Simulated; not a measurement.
# Calculations on CSO

## 1. Relaxation

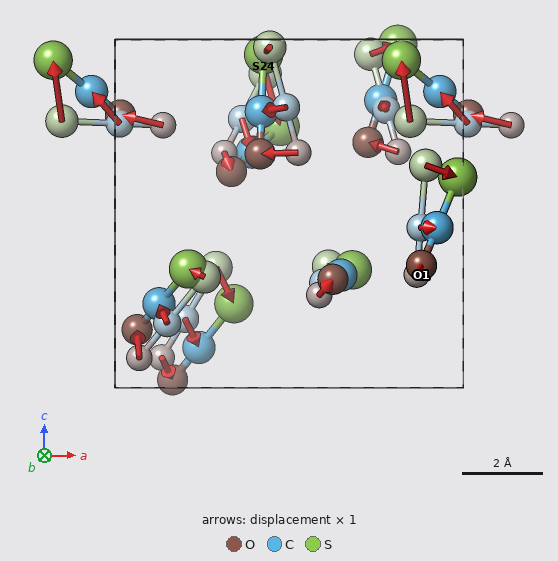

A relaxation of an amorphous cell of composition CSO. The starting structure is drawn faded, the final one solid; red arrows show the displacements, at their true length.

A ball-and-stick model of the cell of the calculation, seen along the b axis.

The cell holds 8 OCS. The run prepares the start of a later molecular dynamics calculation, from a guessed geometry.

Theory: DFT PBE-D3(BJ), scalar-relativistic, plane waves, PAW. Set-up: plane-wave cutoff 420 eV; k-point mesh 1 × 1 × 1; occupations fermi dirac; smearing width 0.05 eV; no spin polarisation; atoms relaxed in a fixed cell; force threshold 0.3 eV/Å; at most 15 steps.

### Which element moves most?

Sulfur: up to 1.75 Å, against 1.16 Å for carbon.

### Describe the change and its energy.

The largest move is that of an S atom, 1.75 Å roughly along [0 −1 2]. By element the largest moves are S 1.75 Å, C 1.16 Å, O 1.14 Å. The lattice vectors keep their values. Near-neighbour distances that change, for instance: C–O 1.179 → 1.167 Å. Over 13 geometry steps the energy falls by 52.7 meV per atom. Largest force component: 0.9 eV/Å at the start, 0.17 eV/Å at the end. The forces were under the threshold at step 5 (counted from 0), but the run went on from there. The run took 45 s on 1 thread of Intel(R) Xeon(R) Platinum 8488C (Sapphire Rapids), with other jobs on the host, peak memory 0.63 GiB.

Limits of the set-up: the program's low-accuracy preset was used.

## 2. Dynamics

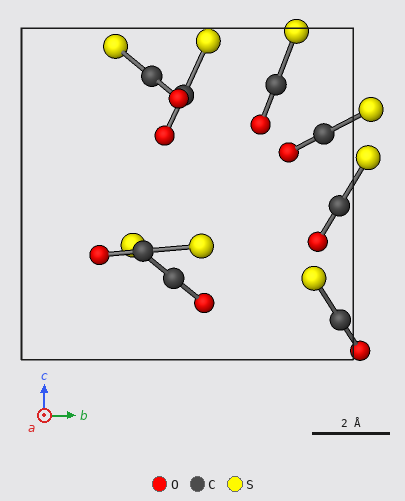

Starting frame of a dynamics run of a periodic cell with 8 OCS at 1.202 g/cm³. Style: ball-and-stick. Shown: the simulation cell, along the a axis.

Method: DFT PBE-D3(BJ), scalar-relativistic, plane waves, PAW.

The input:
```yaml
accuracy: low
crystal:
  lattice:
    - [8.724141, 0.0, 0.0]
    - [0.0, 8.724141, 0.0]
    - [0.0, 0.0, 8.724141]
  atoms:
    - { symbol: O, position: [0.88018295, -0.11054439, 0.35156671] }
    - { symbol: C, position: [0.9248642, -0.0453735, 0.45985095] }
    - { symbol: S, position: [0.98408041, 0.04152833, 0.60519468] }
    - { symbol: O, position: [1.01555518, 0.47027521, 0.78336746] }
    - { symbol: C, position: [0.9329136, 0.38902497, 0.85060297] }
    - { symbol: S, position: [0.82244133, 0.2797018, 0.94074146] }
    - { symbol: O, position: [0.06359832, 0.54719317, 0.16690972] }
    - { symbol: C, position: [0.12641668, 0.45503044, 0.24112906] }
    - { symbol: S, position: [0.21106843, 0.33256451, 0.34117184] }
    - { symbol: O, position: [0.16545333, 1.0173342, 0.02289116] }
    - { symbol: C, position: [0.24099602, 0.9574926, 0.11579609] }
    - { symbol: S, position: [0.34143891, 0.87781517, 0.2413871] }
    - { symbol: O, position: [0.62568646, 0.2310986, 0.31155212] }
    - { symbol: C, position: [0.64890138, 0.36284947, 0.3234378] }
    - { symbol: S, position: [0.68161892, 0.53875889, 0.33862318] }
    - { symbol: O, position: [0.33432987, 0.80194826, 0.62116094] }
    - { symbol: C, position: [0.3941171, 0.9079455, 0.67672691] }
    - { symbol: S, position: [0.47445707, 1.0501409, 0.75058959] }
    - { symbol: O, position: [0.72641797, 0.71703806, 0.70477229] }
    - { symbol: C, position: [0.76320185, 0.76366976, 0.82519859] }
    - { symbol: S, position: [0.81218345, 0.825257, 0.98618772] }
    - { symbol: O, position: [0.41680474, 0.4276816, 0.6717593] }
    - { symbol: C, position: [0.42033672, 0.48471132, 0.79303608] }
    - { symbol: S, position: [0.42693979, 0.55943232, 0.95655869] }
basis:
  ecutwfc: 420.0
kpoints:
  mp_grid: { grid: [1, 1, 1] }
hamiltonian:
  xc: pbe
  dispersion: d3bj
scf:
  occupations: { method: fermi_dirac, width: 0.05 }
  lower_state_search: "off"
md:
  timestep: 1.5
  n_steps: 300
  ensemble: nvt_langevin
  temperature: 300.0
  initial_velocities: maxwell_boltzmann
  seed: 578645
  friction: 0.02
```

Run as
```bash
dft run input.yaml --threads 1 --pin off --max-ram 3072MiB --backend cpu --events-out ev --progress --plain --runs-dir out
```

Predict how the run goes.

Over the second half the temperature averages 294 K (spread ±42 K). The potential energy in the second half lies on average 32.0 meV per atom above the first frame. Root-mean-square distances from the starting positions over the second half, with the common drift of all atoms taken out: O 0.74 Å, S 0.52 Å, C 0.46 Å. The heavy atoms stay within a fraction of a molecule's size of their starting places; so short a run doesn't tell a liquid from a solid.

Along the run (each row but the first and the last is the mean over the interval that it begins):

```tsv
time (fs)	potential energy (meV/atom)	T (K)
0.0	0.0	288
45.0	14.6	277
90.0	17.4	249
135.0	25.6	281
180.0	31.4	292
225.0	33.0	271
270.0	31.7	268
315.0	33.8	324
360.0	33.4	311
405.0	28.6	294
450.0	22.7	287
```

The paths of the atoms:

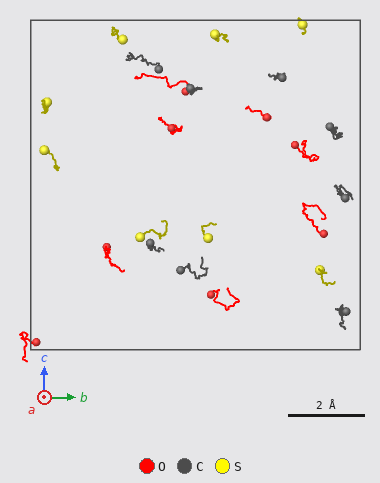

Limits of the set-up: the program's low-accuracy preset was used.

The run took 14 min on 1 thread of Intel(R) Xeon(R) Platinum 8488C (Sapphire Rapids), with other jobs on the host, peak memory 0.64 GiB.

## 3. Dynamics

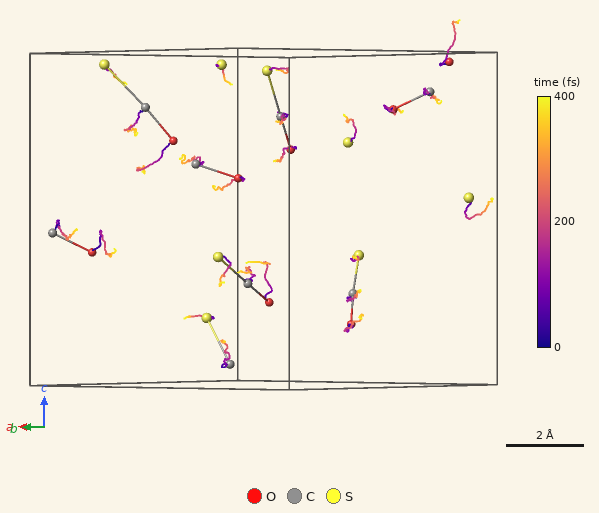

First-principles dynamics of a periodic cell with 8 OCS at 1.202 g/cm³, 400 fs long. It starts from the last geometry of an earlier run, with fresh velocities. Lines trace each atom's path, coloured by time; spheres stand at the starting positions. Seen from a free direction in the simulation cell.

Computed with an electronic-structure code, DFT PBE-D3(BJ), scalar-relativistic, plane waves, PAW. Run with plane-wave cutoff 420 eV; k-point mesh 1 × 1 × 1; Fermi-Dirac smearing 0.05 eV; low-accuracy preset; Langevin thermostat (NVT); set temperature 300 K; time step 1 fs; friction 0.02 per fs.

Q: Describe the motion.

A: Root-mean-square distances from the starting positions over the second half, with the common drift of all atoms taken out: O 0.90 Å, C 0.56 Å, S 0.54 Å. The heavy atoms stay within a fraction of a molecule's size of their starting places; so short a run doesn't tell a liquid from a solid.

Limits of the set-up: the program's low-accuracy preset was used.

The run took 17 min on 1 thread of Intel(R) Xeon(R) Platinum 8488C (Sapphire Rapids), with other jobs on the host, peak memory 0.63 GiB.
